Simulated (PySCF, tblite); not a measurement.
# C6H7NS: a rotation path, then NMR shifts on frames, part 2 of 2

tblite 0.8.0 and PySCF 2.14.0. Atoms count from 0. Earlier steps stand in the parts before.

## (5) NMR shieldings: image 3, PBE0/pcSseg-1

What the job is given:

```
{"job": {"kind": "nmr", "xc": "PBE0", "basis": "pcSseg-1", "pop": false}, "charge": 0, "multiplicity": 1}
S      2.919000    -0.496700     0.552400
C      1.715500     0.501100    -0.396900
C      0.273600     0.211500    -0.105200
C     -0.653700     1.248300    -0.152600
C     -1.987200     0.966400     0.092100
N     -2.436000    -0.243200     0.378700
C     -1.558200    -1.228800     0.423300
C     -0.203000    -1.060600     0.186100
H      2.613800    -1.670700     0.002800
H      1.952900     1.532500    -0.133800
H      1.929100     0.357300    -1.458800
H     -0.337600     2.256200    -0.376100
H     -2.734100     1.748900     0.063300
H     -1.959900    -2.204800     0.662000
H      0.461500    -1.909300     0.240500
```

Method: GIAO PBE0/pcSseg-1 NMR shielding, non-relativistic, gas phase.

The program printed:

```text
coarse grid: 13544 points
cycle   1  E = -685.1691302397  dE =  1.353e+00  |g| = 3.349e-01  |ddm| = 3.831e+00
cycle   2  E = -685.1681208635  dE =  1.009e-03  |g| = 3.783e-01  |ddm| = 1.008e+00
cycle   3  E = -685.2001118427  dE = -3.199e-02  |g| = 9.440e-02  |ddm| = 5.118e-01
cycle   4  E = -685.2017057200  dE = -1.594e-03  |g| = 4.222e-02  |ddm| = 1.178e-01
cycle   5  E = -685.2021390413  dE = -4.333e-04  |g| = 1.070e-02  |ddm| = 6.073e-02
cycle   6  E = -685.2021674153  dE = -2.837e-05  |g| = 3.396e-03  |ddm| = 1.437e-02
cycle   7  E = -685.2021699808  dE = -2.566e-06  |g| = 6.650e-04  |ddm| = 3.070e-03
final grid: 127592 points
cycle   8  E = -685.2506247940  dE = -3.452e-05  |g| = 7.625e-03  |ddm| = 4.352e-02
cycle   9  E = -685.2506210258  dE =  3.768e-06  |g| = 8.602e-03  |ddm| = 1.930e-02
cycle  10  E = -685.2506396360  dE = -1.861e-05  |g| = 9.100e-04  |ddm| = 1.100e-02
cycle  11  E = -685.2506398202  dE = -1.841e-07  |g| = 2.452e-04  |ddm| = 1.103e-03
cycle  12  E = -685.2506398322  dE = -1.203e-08  |g| = 5.306e-05  |ddm| = 2.737e-04
cycle  13  E = -685.2506398327  dE = -4.779e-10  |g| = 3.445e-05  |ddm| = 1.133e-04
cycle  14  E = -685.2506398330  dE = -2.728e-10  |g| = 8.310e-06  |ddm| = 4.098e-05
converged SCF energy = -685.2506398330

GIAO shielding tensors (ppm)
atom      isotropic    diamagn.    paramagn.     s11        s22        s33       span
  0 S      596.874    1054.629    -457.755    451.772    555.703    783.147    331.374
  1 C      152.236     245.787     -93.550    128.634    155.135    172.941     44.307
  2 C       32.496     261.691    -229.195    -68.498    -10.124    176.109    244.607
  3 C       58.965     255.075    -196.110    -47.105     61.778    162.222    209.328
  4 C       31.840     250.564    -218.725    -76.205     26.219    145.504    221.709
  5 N      -88.886     331.708    -420.594   -406.442   -168.561    308.345    714.787
  6 C       30.784     250.308    -219.524    -79.480     26.005    145.827    225.307
  7 C       59.837     256.142    -196.305    -49.921     50.687    178.744    228.665
  8 H       29.315      30.344      -1.028     21.708     27.889     38.349     16.641
  9 H       28.433      29.950      -1.517     21.222     28.748     35.329     14.106
 10 H       27.441      29.071      -1.630     21.189     27.756     33.379     12.190
 11 H       24.543      33.212      -8.669     21.337     22.634     29.657      8.320
 12 H       22.853      29.011      -6.158     18.750     22.733     27.077      8.327
 13 H       22.706      29.400      -6.694     18.536     22.260     27.322      8.786
 14 H       24.370      34.477     -10.106     20.150     21.977     30.984     10.835
```

Run time: 22 s. Hardware: 1 thread of Arm Neoverse V1, shared host; peak memory 0.81 GiB.

In short: δ C6 156.1, C4 155.1, C2 154.4, C3 128.0, H13 9.01, H12 8.86 ppm.

## (6) NMR shieldings: image 5, PBE0/pcSseg-1

What the job is given:

```
{"job": {"kind": "nmr", "xc": "PBE0", "basis": "pcSseg-1", "pop": false}, "charge": 0, "multiplicity": 1}
S      2.897800    -0.862700     0.020400
C      1.749400     0.544500    -0.157000
C      0.295200     0.219300     0.015900
C     -0.650500     1.183000    -0.325300
C     -1.992600     0.885000    -0.168400
N     -2.433600    -0.277500     0.282200
C     -1.537300    -1.189300     0.610900
C     -0.168200    -0.993800     0.504700
H      2.354900    -1.613300    -0.936900
H      2.067400     1.253200     0.611100
H      1.922500     1.001400    -1.133900
H     -0.339300     2.146000    -0.702100
H     -2.755400     1.610800    -0.418400
H     -1.934500    -2.127500     0.975100
H      0.519700    -1.771100     0.799700
```

With the program's defaults for keys left out, this is: GIAO PBE0/pcSseg-1 NMR shielding, non-relativistic, gas phase.

The program printed:

```text
coarse grid: 13544 points
cycle   1  E = -685.1719672983  dE =  1.355e+00  |g| = 3.325e-01  |ddm| = 3.825e+00
cycle   2  E = -685.1707975252  dE =  1.170e-03  |g| = 3.773e-01  |ddm| = 9.570e-01
cycle   3  E = -685.2023191516  dE = -3.152e-02  |g| = 9.505e-02  |ddm| = 4.881e-01
cycle   4  E = -685.2039612150  dE = -1.642e-03  |g| = 4.198e-02  |ddm| = 1.169e-01
cycle   5  E = -685.2043913114  dE = -4.301e-04  |g| = 1.083e-02  |ddm| = 6.013e-02
cycle   6  E = -685.2044205292  dE = -2.922e-05  |g| = 3.239e-03  |ddm| = 1.398e-02
cycle   7  E = -685.2044228293  dE = -2.300e-06  |g| = 6.824e-04  |ddm| = 3.029e-03
final grid: 127592 points
cycle   8  E = -685.2520783748  dE = -3.187e-05  |g| = 7.458e-03  |ddm| = 4.525e-02
cycle   9  E = -685.2520748119  dE =  3.563e-06  |g| = 8.376e-03  |ddm| = 1.937e-02
cycle  10  E = -685.2520925682  dE = -1.776e-05  |g| = 9.216e-04  |ddm| = 1.093e-02
cycle  11  E = -685.2520927682  dE = -2.000e-07  |g| = 2.446e-04  |ddm| = 1.193e-03
cycle  12  E = -685.2520927814  dE = -1.315e-08  |g| = 7.023e-05  |ddm| = 2.654e-04
cycle  13  E = -685.2520927824  dE = -9.709e-10  |g| = 3.515e-05  |ddm| = 9.726e-05
cycle  14  E = -685.2520927827  dE = -3.274e-10  |g| = 7.418e-06  |ddm| = 4.541e-05
converged SCF energy = -685.2520927827

GIAO shielding tensors (ppm)
atom      isotropic    diamagn.    paramagn.     s11        s22        s33       span
  0 S      615.211    1054.956    -439.746    486.910    532.957    825.765    338.855
  1 C      151.932     245.510     -93.578    126.309    155.214    174.275     47.966
  2 C       33.596     261.312    -227.717    -68.676     -4.343    173.806    242.482
  3 C       59.267     255.170    -195.903    -48.376     60.219    165.958    214.334
  4 C       32.279     250.491    -218.211    -76.406     27.384    145.860    222.267
  5 N      -88.761     331.733    -420.495   -405.185   -169.011    307.913    713.098
  6 C       30.062     250.521    -220.458    -80.275     25.076    145.386    225.661
  7 C       60.362     255.211    -194.849    -48.744     49.585    180.246    228.990
  8 H       30.262      30.318      -0.056     23.664     28.076     39.047     15.383
  9 H       27.964      28.800      -0.836     21.677     27.886     34.329     12.651
 10 H       27.530      29.534      -2.004     19.420     28.545     34.625     15.205
 11 H       24.515      33.259      -8.745     21.208     22.615     29.722      8.514
 12 H       22.840      29.094      -6.254     18.710     22.733     27.076      8.367
 13 H       22.689      29.344      -6.655     18.458     22.280     27.328      8.870
 14 H       23.675      33.417      -9.742     19.094     21.350     30.580     11.487
```

Run time: 21 s. Hardware: 1 thread of Arm Neoverse V1, shared host; peak memory 0.86 GiB.

This run: δ C6 156.9, C4 154.6, C2 153.3, C3 127.7, H13 9.03, H12 8.88 ppm.

## (7) Nuclear shieldings: image 8, PBE0/pcSseg-1

What the job is given:

```
{"job": {"kind": "nmr", "xc": "PBE0", "basis": "pcSseg-1", "pop": false}, "charge": 0, "multiplicity": 1}
S      2.632700    -0.804900    -0.946600
C      1.802300     0.421400     0.145800
C      0.331200     0.178800     0.184900
C     -0.545200     0.948800    -0.572100
C     -1.899000     0.655600    -0.524000
N     -2.407200    -0.323000     0.203300
C     -1.574500    -1.057500     0.921200
C     -0.204900    -0.854100     0.947500
H      1.940800    -0.503600    -2.044200
H      2.261300     0.267400     1.121800
H      2.045000     1.417000    -0.225100
H     -0.180700     1.762000    -1.182600
H     -2.612200     1.233800    -1.096900
H     -2.031100    -1.847100     1.503400
H      0.437200    -1.486400     1.541600
```

Method: GIAO PBE0/pcSseg-1 NMR shielding, non-relativistic, gas phase.

The program printed:

```text
coarse grid: 13544 points
cycle   1  E = -685.1736178409  dE =  1.340e+00  |g| = 3.302e-01  |ddm| = 3.769e+00
cycle   2  E = -685.1732331815  dE =  3.847e-04  |g| = 3.699e-01  |ddm| = 9.364e-01
cycle   3  E = -685.2035371955  dE = -3.030e-02  |g| = 9.499e-02  |ddm| = 4.766e-01
cycle   4  E = -685.2051857567  dE = -1.649e-03  |g| = 4.088e-02  |ddm| = 1.132e-01
cycle   5  E = -685.2055870614  dE = -4.013e-04  |g| = 1.098e-02  |ddm| = 5.502e-02
cycle   6  E = -685.2056171430  dE = -3.008e-05  |g| = 3.299e-03  |ddm| = 1.335e-02
cycle   7  E = -685.2056195226  dE = -2.380e-06  |g| = 7.769e-04  |ddm| = 3.092e-03
final grid: 127592 points
cycle   8  E = -685.2532657193  dE = -3.156e-05  |g| = 7.898e-03  |ddm| = 3.794e-02
cycle   9  E = -685.2532607659  dE =  4.953e-06  |g| = 9.088e-03  |ddm| = 1.918e-02
cycle  10  E = -685.2532818819  dE = -2.112e-05  |g| = 9.782e-04  |ddm| = 1.068e-02
cycle  11  E = -685.2532821011  dE = -2.192e-07  |g| = 2.764e-04  |ddm| = 1.147e-03
cycle  12  E = -685.2532821174  dE = -1.621e-08  |g| = 8.373e-05  |ddm| = 3.256e-04
cycle  13  E = -685.2532821189  dE = -1.543e-09  |g| = 3.841e-05  |ddm| = 1.221e-04
cycle  14  E = -685.2532821193  dE = -3.770e-10  |g| = 8.827e-06  |ddm| = 4.177e-05
converged SCF energy = -685.2532821193

GIAO shielding tensors (ppm)
atom      isotropic    diamagn.    paramagn.     s11        s22        s33       span
  0 S      503.118    1054.699    -551.580    333.254    471.236    704.865    371.612
  1 C      150.514     245.755     -95.241    137.740    143.762    170.040     32.300
  2 C       29.566     261.931    -232.365    -68.655    -20.393    177.746    246.401
  3 C       61.511     255.457    -193.946    -44.236     63.662    165.106    209.342
  4 C       30.570     250.671    -220.101    -78.447     24.810    145.346    223.792
  5 N      -89.383     331.519    -420.902   -411.062   -168.596    311.508    722.570
  6 C       30.317     250.681    -220.364    -79.532     24.769    145.714    225.247
  7 C       57.393     254.639    -197.246    -49.630     52.409    169.400    219.030
  8 H       30.003      30.108      -0.105     23.037     29.812     37.162     14.125
  9 H       28.356      29.626      -1.270     24.179     26.648     34.242     10.063
 10 H       27.775      30.115      -2.340     22.623     26.920     33.780     11.157
 11 H       24.637      33.694      -9.057     21.794     22.510     29.607      7.814
 12 H       22.823      29.306      -6.483     18.860     22.417     27.192      8.332
 13 H       22.736      29.157      -6.421     18.817     22.243     27.147      8.330
 14 H       24.257      32.984      -8.727     21.343     21.689     29.740      8.397
```

It took 22 s on 1 thread of Arm Neoverse V1, shared host; peak memory 0.84 GiB.

In short: δ C2 157.4, C6 156.6, C4 156.4, C7 129.5, H13 8.98, H12 8.89 ppm.

## (8) Run by run: NMR shifts

Shifts (ppm) of some atoms, chosen among heavy atoms and hydrogens apart, with basis size and wall time:

```tsv
frame	C2	C4	C3	C7	H14	H8	S0	functions	time
image 0	157.4	156.6	129.4	125.4	7.09	1.69	1	178	23 s
image 1	157.5	156.7	127.6	126.7	7.17	1.80	-18	178	22 s
image 3	154.4	155.1	128.0	127.1	7.35	2.40	-93	178	22 s
image 5	153.3	154.6	127.7	126.6	8.04	1.45	-111	178	21 s
image 8	157.4	156.4	125.4	129.5	7.46	1.71	1	178	22 s
```

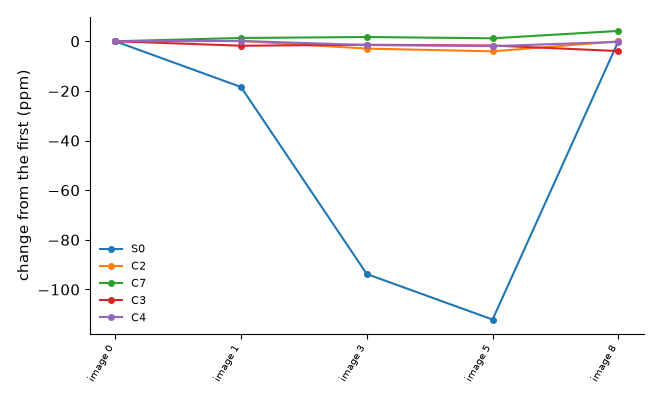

How five of the tabulated atoms move from run to run.

## (9) Results

This closing draws on all 2 parts.

| quantity | value |
| --- | --- |
| barrier | 0.075 eV (1.7 kcal/mol) at image 3 |
| end to end (GFN2-xTB) | 0.000 eV |
| ¹³C shifts against TMS (PBE0/pcSseg-1, image 0) | 157.4, 156.6, 156.4, 129.4, 125.4, 36.4 ppm |
| ¹H shifts against TMS (PBE0/pcSseg-1, image 0) | 8.97, 8.90, 7.43, 7.09, 3.98, 3.32, 1.69 ppm |
| ³³S shifts against CS2 (PBE0/pcSseg-1, image 0) | 1 ppm |
| ¹⁵N shifts against NH3 (PBE0/pcSseg-1, image 0) | 356.9 ppm |
| range of the shift of S0 | -111 to 1 ppm |

In words: Along the band the dihedral turns by 176°, and the top (dihedral -36°) lies 1.7 kcal/mol above the start (GFN2-xTB, rough), so at room temperature this motion is fast. The top was not checked by a frequency run. Shifts at one fixed geometry are not the observed spectrum, which averages over the motion. In the first frame run (image 0): Shielding is most anisotropic at N5 (span 722 ppm, paramagnetic term -421 ppm). NICS(1)zz of -28 ppm above the planar ring from C2 marks a diatropic (aromatic) ring current. Across the 5 runs the shift of S0 moves most, between -111 (image 5) and 1 ppm (image 0).
